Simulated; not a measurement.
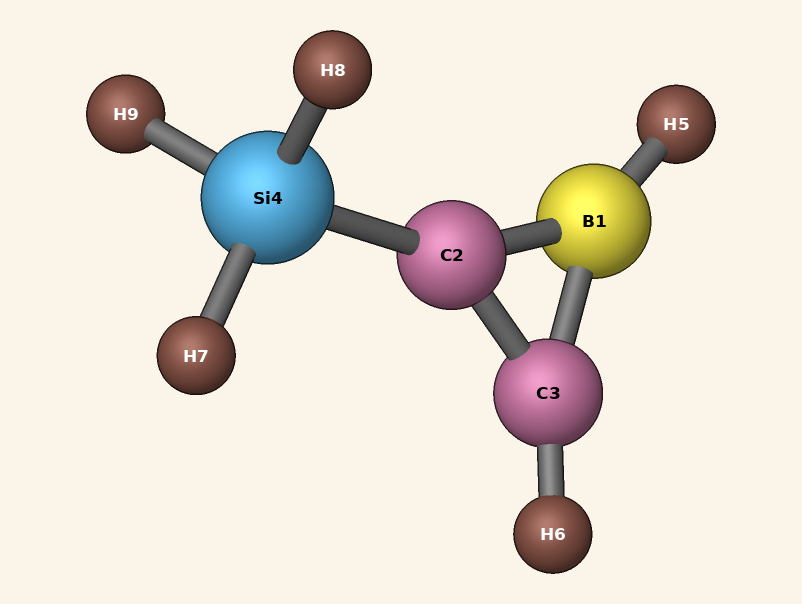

The questions are on Mulliken charges. The computed structure is the end point of a PBE0-D4/def2-TZVP optimisation. No frequency run is at hand to confirm it as a minimum. Level of theory: RKS PBE0-D4/def2-TZVP.

**Which atom carries the highest charge (most positive or least negative)?**

Si4, H6 (0.15 e).

**And the lowest?**

B1 (−0.15 e).

Give the Mulliken charges atom by atom.

```tsv
atom	value (e)
B1	−0.15
C2	−0.06
C3	−0.09
Si4	0.15
H5	0.05
H6	0.15
H7	−0.02
H8	−0.01
H9	−0.01
```

Mulliken values depend strongly on the basis set and can even reverse the polarity of a bond.

Time and hardware: the PBE0-D4/def2-TZVP run behind this (9 atoms in its input) took 46 s of wall time on 2 threads of Arm Neoverse V1. The host was shared, so the time is rough. The program was a development build.
